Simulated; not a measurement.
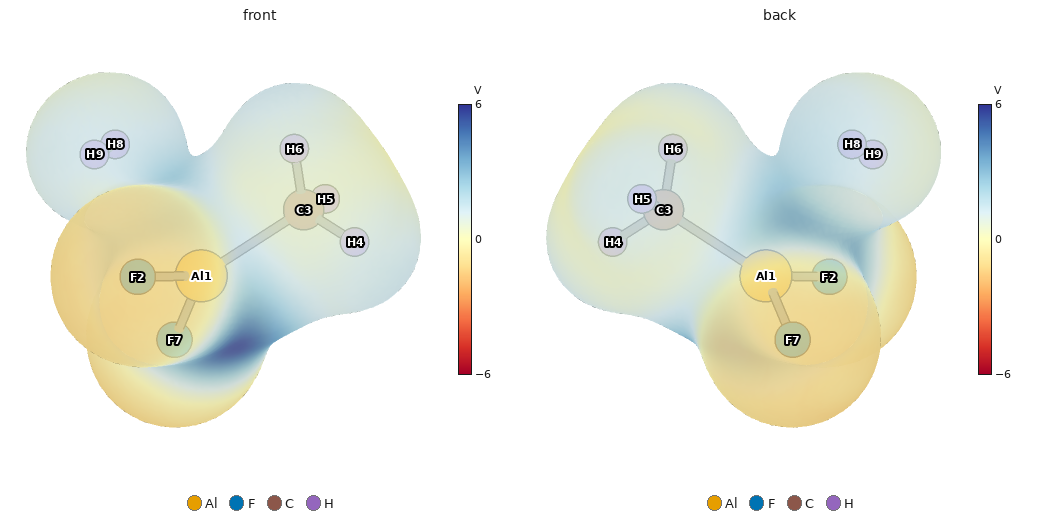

CH₃AlF₂···H₂. The electrostatic potential painted on the density surface at 0.004 e/bohr³, seen from the front and from behind; the colour scale runs from red (negative) to blue (positive).

The calculation used RKS revPBE-D4/6-31G*.

```xyz
9

Al    0.0293   -0.2857    0.0511
F     0.0014   -0.6658    1.6833
C     1.7017   -0.0400   -0.9271
H     2.1403   -1.0151   -1.2090
H     1.5460    0.5363   -1.8559
H     2.4471    0.4895   -0.3074
F    -1.4625   -0.2260   -0.7062
H     0.0362    2.3258    0.7174
H     0.0294    1.9638    1.3742
```

Question: Describe the electrostatic potential map.

Answer: The most negative region (about −1.3 V) lies over F2 and F7, the most positive (about +5.2 V) over Al1.

Timing: the revPBE-D4/6-31G* relaxation behind this (9 atoms in its input) took 36 s of wall time on one thread of Intel Xeon 6975P-C (Granite Rapids), with a peak memory of 0.17 GiB. The host was shared, so the time is rough. The program was a development build.
